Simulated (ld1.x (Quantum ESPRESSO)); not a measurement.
# Pb: generating and testing an ultrasoft potential

Aim: build the potential from the settings below, then test how well it stands in for the atom: other configurations, scattering, ghost states and the plane-wave cutoff that it needs.

The numbers are computed with ld1.x (Quantum ESPRESSO) 7.5 (PBEsol, scalar-relativistic, spin-unpolarised reference atom).

### Step 1. Settings

The settings as typed:

* element: lead (Pb, Z = 82)
* type: ultrasoft
* frozen core: [Kr] 4d10 4f14
* valence charge: 22
* reference configuration: 5s2 5p6 5d10 6s2 6p1 (charge +1)
* partial waves: 5s (bound): rcut 1.10, rcutus 1.20 bohr; 6s (bound): rcut 1.10, rcutus 1.20 bohr; 5p (bound): rcut 1.40, rcutus 1.70 bohr; 6p (bound): rcut 1.40, rcutus 1.70 bohr; 5d (bound): rcut 1.85, rcutus 2.05 bohr; 5d channel at 1.35 Ry: rcut 1.85, rcutus 2.05 bohr
* local potential: all-electron potential smoothed inside 1.30 bohr (lloc = -2)
* core correction: a·sin(br)/r model core inside 0.70 bohr
* augmentation charge: built from norm-conserving waves at rcut, not smoothed further

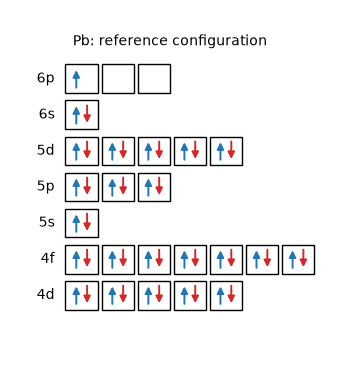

The outer shells as boxes. The arrows follow Hund's rule for the drawing; the calculation itself is spin-unpolarised.

### Step 2. The generation run

Pb.in reads:

```
 &input
   title='Pb', zed=82., rel=1, dft='PBESOL', iswitch=3,
   config='[Xe] 4f14 5d10 6s2 6p1',
   nld=3, rlderiv=2.25, eminld=-13.0, emaxld=5.0, deld=0.04
 /
 &inputp
   pseudotype=3, tm=.true., lloc=-2, rcloc=1.30,
   nlcc=.true., rcore=0.70,
   file_pseudopw='Pb.UPF', file_wfcaegen='ae.wfc', file_wfcncgen='nc.wfc', file_beta='beta', file_chi='chi', file_wfcusgen='us.wfc'
 /
6
5S  1  0   2.00   0.00  1.10  1.20  0.0
6S  2  0   2.00   0.00  1.10  1.20  0.0
5P  2  1   6.00   0.00  1.40  1.70  0.0
6P  3  1   1.00   0.00  1.40  1.70  0.0
5D  3  2  10.00   0.00  1.85  2.05  0.0
5D  3  2   0.00   1.35  1.85  2.05  0.0
 &test
   configts(1)='5s2 5p6 5d10 6s2 6p1'
 /
```

Command:

```sh
$ ld1.x < Pb.in > Pb.out
```

What the program wrote to Pb.out (without the banner and most projector matrices):

```text
     Program LD1 v.7.5
     --------------------------- All-electron run ----------------------------

     Pb
     scalar relativistic calculation

     atomic number is 82.00
     dft =PBESOL   lsd =0 sic =0 latt =0  beta=0.20 tr2=1.0E-14
     Exchange-correlation= PBESOL
                           (   1   4  10   8   0   0   0)
     mesh =1281 r(mesh) =  98.81810 a.u. xmin = -7.00 dx = 0.01250
     1 Ry =  13.60569312 eV, c = 137.03599908

     n l     nl                  e(Ry)          e(Ha)          e(eV)
     1 0     1S 1( 2.00)     -6476.4108     -3238.2054    -88116.0576
     2 0     2S 1( 2.00)     -1158.8597      -579.4298    -15767.0892
     2 1     2P 1( 6.00)      -994.0478      -497.0239    -13524.7092
     3 0     3S 1( 2.00)      -278.6046      -139.3023     -3790.6081
     3 1     3P 1( 6.00)      -231.3616      -115.6808     -3147.8351
     4 0     4S 1( 2.00)       -63.4896       -31.7448      -863.8197
     4 1     4P 1( 6.00)       -48.0097       -24.0049      -653.2058
     3 2     3D 1(10.00)      -183.2053       -91.6026     -2492.6344
     5 0     5S 1( 2.00)       -11.1657        -5.5828      -151.9169
     5 1     5P 1( 6.00)        -6.8753        -3.4376       -93.5431
     4 2     4D 1(10.00)       -30.1083       -15.0541      -409.6443
     4 3     4F 1(14.00)       -10.3391        -5.1696      -140.6712
     5 2     5D 1(10.00)        -2.1214        -1.0607       -28.8627
     6 0     6S 1( 2.00)        -1.4192        -0.7096       -19.3096
     6 1     6P 1( 1.00)        -0.7259        -0.3629        -9.8763

     final scf error:  2.3E-15 reached in  23 iterations

     Etot =  -41752.157179 Ry,  -20876.078590 Ha, -568067.037801 eV

     Ekin =   47204.736521 Ry,   23602.368261 Ha,  642253.159058 eV
     Encl = -104227.969394 Ry,  -52113.984697 Ha,-1418093.766407 eV
     Eh   =   16032.314218 Ry,    8016.157109 Ha,  218130.747303 eV
     Exc  =    -761.238524 Ry,    -380.619262 Ha,  -10357.177755 eV

     normalization and overlap integrals

     s(1S/1S) =  1.000000  <r> =   0.0160  <r2> =    0.0004  r(max) =   0.0099
     s(2S/2S) =  1.000000  <r> =   0.0676  <r2> =    0.0054  r(max) =   0.0575
     s(2P/2P) =  1.000000  <r> =   0.0614  <r2> =    0.0046  r(max) =   0.0476
     s(3S/3S) =  1.000000  <r> =   0.1746  <r2> =    0.0349  r(max) =   0.1622
     s(3P/3P) =  1.000000  <r> =   0.1765  <r2> =    0.0361  r(max) =   0.1622
     s(4S/4S) =  1.000000  <r> =   0.3843  <r2> =    0.1666  r(max) =   0.3609
     s(4P/4P) =  1.000000  <r> =   0.4101  <r2> =    0.1911  r(max) =   0.3842
     s(3D/3D) =  1.000000  <r> =   0.1600  <r2> =    0.0299  r(max) =   0.1311
     s(5S/5S) =  1.000000  <r> =   0.8531  <r2> =    0.8156  r(max) =   0.7932
     s(5P/5P) =  1.000000  <r> =   0.9769  <r2> =    1.0766  r(max) =   0.8766
     s(4D/4D) =  1.000000  <r> =   0.4311  <r2> =    0.2145  r(max) =   0.3890
     s(4F/4F) =  1.000000  <r> =   0.4539  <r2> =    0.2467  r(max) =   0.3476
     s(5D/5D) =  1.000000  <r> =   1.3009  <r2> =    1.9694  r(max) =   1.0707
     s(6S/6S) =  1.000000  <r> =   2.2405  <r2> =    5.6639  r(max) =   1.9509
     s(6P/6P) =  1.000000  <r> =   2.9930  <r2> =   10.2124  r(max) =   2.5050

     ------------------------ End of All-electron run ------------------------

     --------------------- Generating US pseudopotential ---------------------

      Generating local potential from pseudized AE potential:
      Matching radius rcloc =   1.3000
      Enforcing V''(0)=0 (lloc=-2)

      Local pseudo, rcloc= 1.308 Estimated cut-off energy=    18.76 Ry

      Computing core charge for nlcc:

       r > 0.71 : true rho core
       r < 0.71 : rho core = a sin(br)/r    a=  53.98  b=   3.82

      Integrated core pseudo-charge :  12.91

      Wfc   5S  rcut= 1.098  Using Troullier-Martins method
      Wfc-us  5S rcutus= 1.213  Estimated cut-off energy=    36.68 Ry

      Wfc   6S  rcut= 1.098  Using Troullier-Martins method
      Wfc-us  6S rcutus= 1.213  Estimated cut-off energy=    70.65 Ry

      Wfc   5P  rcut= 1.410  Using Troullier-Martins method
      Wfc-us  5P rcutus= 1.679  Estimated cut-off energy=    31.16 Ry

      Wfc   6P  rcut= 1.410  Using Troullier-Martins method
      Wfc-us  6P rcutus= 1.679  Estimated cut-off energy=    58.07 Ry

      Wfc   5D  rcut= 1.856  Using Troullier-Martins method
      Wfc-us  5D rcutus= 2.051  Estimated cut-off energy=    28.69 Ry

      Wfc   5D  rcut= 1.856  Using Troullier-Martins method
      Wfc-us  5D rcutus= 2.051  Estimated cut-off energy=    23.70 Ry

     ------------------- End of pseudopotential generation -------------------

     [... the all-electron block is printed once more ...]


     Computing logarithmic derivative in   2.25252

       Warning: n=2, l=1 expected 0 nodes, found 1
       Setting wfc to zero for this iteration
       (This warning will only be printed once per wavefunction)

     Computing logarithmic derivative in   2.25252
     Computing the partial wave expansion
     R is outside the sphere for l=    0 j= 0.00
     R is outside the sphere for l=    0 j= 0.00
     R is outside the sphere for l=    1 j= 0.00
     R is outside the sphere for l=    1 j= 0.00
     R is outside the sphere for l=    2 j= 0.00
     R is outside the sphere for l=    2 j= 0.00

     ---------------------- Testing the pseudopotential ----------------------

     Pb
     scalar relativistic calculation

     atomic number is 82.00   valence charge is 22.00
     dft =PBESOL   lsd =0 sic =0 latt =0  beta=0.20 tr2=1.0E-14
     mesh =1281 r(mesh) =  98.81810 xmin = -7.00 dx = 0.01250

     n l     nl             e AE (Ry)        e PS (Ry)    De AE-PS (Ry)
     1 0     5S   1( 2.00)      -11.16569      -11.44468        0.27899  !
     2 1     5P   1( 6.00)       -6.87529       -7.13692        0.26163  !
     3 2     5D   1(10.00)       -2.12137       -2.34169        0.22032  !
     2 0     6S   1( 2.00)       -1.41923       -1.23995       -0.17927  !
     3 1     6P   1( 1.00)       -0.72590       -0.67287       -0.05302  !

     eps = 1.9E-15  iter = 16

     Etot =  -41752.157179 Ry,  -20876.078590 Ha, -568067.037801 eV
     Etotps =  -425.849478 Ry,    -212.924739 Ha,   -5793.977310 eV

     Ekin =      78.002950 Ry,      39.001475 Ha,    1061.284206 eV
     Encl =    -759.262203 Ry,    -379.631102 Ha,  -10330.288538 eV
     Ehrt =     303.267851 Ry,     151.633925 Ha,    4126.169308 eV
     Ecxc =     -75.666628 Ry,     -37.833314 Ha,   -1029.496916 eV
     (Ecc =     -37.773090 Ry,     -18.886545 Ha,    -513.929064 eV)
     Epseu=      27.808552 Ry,      13.904276 Ha,     378.354630 eV

     ---------------------- End of pseudopotential test ----------------------
```

Wall time 2.1 s (1 thread of Neoverse-V2, shared host). (Generation and the later configuration tests together.)

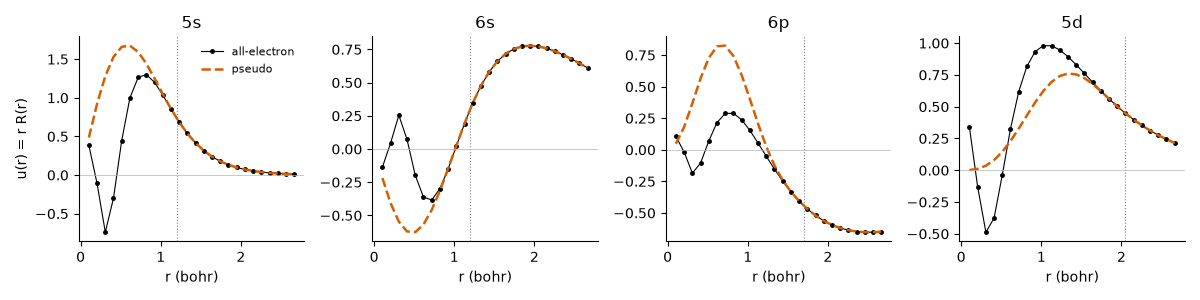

Bound waves of the atom and their pseudo partners (5s, 6s, 6p, 5d), with the matching radii dotted. The curves join 26 sampled radii, too few to resolve the innermost nodes.

(Continued in part 2 of 2.)
